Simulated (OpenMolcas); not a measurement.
# C6H12 (cis-3-Methyl-2-pentene) at MN15-L/6-31G

Aim: the vertical singlet–triplet gap of C6H12 (cis-3-Methyl-2-pentene) at MN15-L/6-31G, from 2 runs. 

Program for the calculation: OpenMolcas 26.06.

### 1 The system as given

C6H12 has 18 atoms, charge 0, and is taken as a singlet. SMILES: `C/C=C(/C)CC`. The shape is that of a GFN2-xTB optimisation. This is one conformer, not always the lowest.

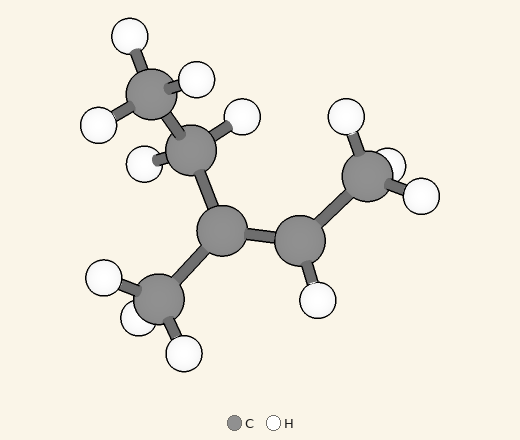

The structure, seen from a chosen angle (carbon grey, hydrogen white).

### 2 Energy and gradient at MN15-L/6-31G

struct.xyz reads:

```xyz
18

C      1.142310     1.712060     0.937610
C      1.347590     0.381960     0.276970
C      0.429130    -0.292060    -0.404340
C      0.729480    -1.615700    -1.042370
C     -0.984990     0.197130    -0.578920
C     -1.904210    -0.353110     0.513020
H      1.041210     2.500750     0.190240
H      0.242490     1.716970     1.549670
H      1.990240     1.956170     1.572070
H      2.342690    -0.034300     0.363990
H      0.027200    -2.372690    -0.694900
H      1.738950    -1.945460    -0.810790
H      0.626870    -1.542440    -2.125280
H     -1.359860    -0.124400    -1.553310
H     -1.009450     1.287230    -0.551990
H     -2.918650     0.016910     0.378850
H     -1.552270    -0.049030     1.496270
H     -1.928740    -1.440000     0.483200
```

job.inp reads:

```
* C6H12 Kohn-Sham DFT

&gateway
  baslib=$CurrDir
  coord=struct.xyz
  basis=6-31G
  group=NoSym

&seward

&scf
  ksdft=2
  1.0 MGGA_X_MN15_L
  1.0 MGGA_C_MN15_L
  prorbitals=1 1

&alaska
```

The basis set 6-31G is read from a file made from the Basis Set Exchange's data (not shown).

Run with:

```console
$ export MOLCAS_MEM=1860
$ pymolcas job.inp > job.log
```

The program printed:

```text
--- Start Module: gateway ---
[...]
--- Stop Module: gateway /rc=_RC_ALL_IS_WELL_ ---
[...]
      Basis functions           78
[...]
--- Start Module: scf ---
[...]
       Convergence after  12 Iterations
[...]
::    Total KS-DFT energy                            -235.5226888733
[...]
      Total spin, S                                     0.0000000000
[...]
      Total electronic charge=   48.000000
      Total            charge=   -0.000000
[...]
      Dipole Moment (debye):
      Origin of the operator (angstrom)=    0.0993    0.0040   -0.0390
                   X= -2.3755E-01               Y=  3.5878E-02               Z= -6.8085E-02           Total=  2.4970E-01
      Quadrupole Moment (debye*angstrom):
[...]
--- Stop Module: scf /rc=_RC_ALL_IS_WELL_ ---
[...]
--- Start Module: alaska ---
[...]
 *              Molecular gradients               *
 **************************************************
  Irreducible representation: a
 ------------------------------------------------------------------------------------------
                              X                       Y                       Z
 ------------------------------------------------------------------------------------------
  C1               -9.96011156583432E-04    3.68494885758253E-03    2.67349977774467E-03
  C2               -1.58025916549702E-02   -1.21680057739377E-02   -1.25743687731079E-02
  C3                1.24675419862568E-02    1.21827484274704E-02    1.39438301912316E-02
  C4               -1.78496640996118E-04   -4.46793617695018E-03   -2.50708405219058E-03
  C5               -1.95189624358738E-03    1.24363865230626E-04   -3.27705095956987E-03
  C6                4.79182359537589E-04   -2.16467048015206E-03    2.80206287343976E-03
  H7                1.61992810605923E-03   -1.09631091356794E-02    6.04744753170872E-03
  H8                1.06939457552175E-02   -2.38465709181790E-03   -7.74273064510034E-03
[...]
--- Stop Module: alaska /rc=_RC_ALL_IS_WELL_ ---
[...]
```

Run time: 44 s. Hardware: 1 thread of Intel Xeon Platinum 8259CL at 2.50GHz (Skylake/Cascade Lake), shared host; peak memory 0.44 GiB.

### 3 The triplet, same level

struct.xyz is that of step 2.

job.inp reads:

```
>>> EXPORT MOLCAS_PRINT=2

&GATEWAY
 BasLib = $CurrDir
 Coord = struct.xyz
 Basis = 6-31G
 Group = NoSym

&SEWARD

&SCF
 UHF
 Spin = 3
 KSDFT = 2
 1.0 MGGA_X_MN15_L
 1.0 MGGA_C_MN15_L
 PrOrbitals = 1 1

&ALASKA
```

The basis set 6-31G is read from a file made from the Basis Set Exchange's data (not shown).

Run with:

```console
$ export MOLCAS_MEM=1860
$ pymolcas job.inp > job.log
```

The program printed:

```text
--- Start Module: gateway ---
[...]
--- Stop Module: gateway /rc=_RC_ALL_IS_WELL_ ---
[...]
      Basis functions           78
[...]
--- Start Module: scf ---
[...]
       Convergence after  17 Iterations
[...]
::    Total KS-DFT energy                            -235.3504656309
[...]
      Total spin, S                                     1.0032165330
[...]
      Total electronic charge=   48.000000
      Total            charge=   -0.000000
[...]
      Dipole Moment (debye):
      Origin of the operator (angstrom)=    0.0993    0.0040   -0.0390
                   X=  6.5109E-02               Y= -9.8906E-02               Z= -7.3140E-02           Total=  1.3918E-01
      Quadrupole Moment (debye*angstrom):
[...]
--- Stop Module: scf /rc=_RC_ALL_IS_WELL_ ---
[...]
--- Start Module: alaska ---
[...]
 *              Molecular gradients               *
 **************************************************
  Irreducible representation: a
 ------------------------------------------------------------------------------------------
                              X                       Y                       Z
 ------------------------------------------------------------------------------------------
  C1               -1.16015219355576E-02    5.32831648497414E-02    2.36023486687622E-02
  C2               -1.30088909458041E-01   -1.35466409100082E-01   -1.26847323387952E-01
  C3                1.68313807555576E-01    1.12484213103952E-01    1.25378997962841E-01
  C4                6.36849673595030E-03   -4.78598859512784E-02   -2.62194244489167E-02
  C5               -2.54466833129774E-02    3.00913043667327E-02   -3.57097167755172E-02
  C6               -2.44683356860143E-02   -1.62031118070189E-02    3.01518928621962E-02
  H7                1.55979357241727E-02   -1.08675326867058E-01    9.60993463600508E-02
  H8                1.21398900145319E-01   -3.93584400989111E-03   -8.13644848980277E-02
[...]
--- Stop Module: alaska /rc=_RC_ALL_IS_WELL_ ---
[...]
```

Wall time 66 s (1 thread of Intel Xeon Platinum 8259CL at 2.50GHz (Skylake/Cascade Lake), shared host); peak memory 0.44 GiB.

### 4 Outcome

At MN15-L/6-31G:

| quantity | value |
| --- | --- |
| singlet: total energy | -235.52269 Eh |
| singlet: dipole moment | 0.25 D |
| singlet: HOMO energy | -5.57 eV |
| singlet: LUMO energy | 0.58 eV |
| singlet: HOMO–LUMO gap | 6.15 eV |
| singlet: largest force on an atom | 1.212 eV/Å |
| triplet: total energy | -235.35047 Eh |
| triplet: dipole moment | 0.14 D |
| triplet: HOMO energy (highest over α and β) | -0.92 eV |
| triplet: ⟨S²⟩ | 2.010 |
| vertical energy of the triplet above the singlet | 4.686 eV |

What this shows: This program's gradients are faulty for this kind of reference, so any forces in the log (triplet) can't be trusted; the energy can. At this shape the triplet lies 4.69 eV (108 kcal/mol) above the singlet. The largest force (singlet) is 1.21 eV/Å: the shape isn't a stationary point for this species at this level.
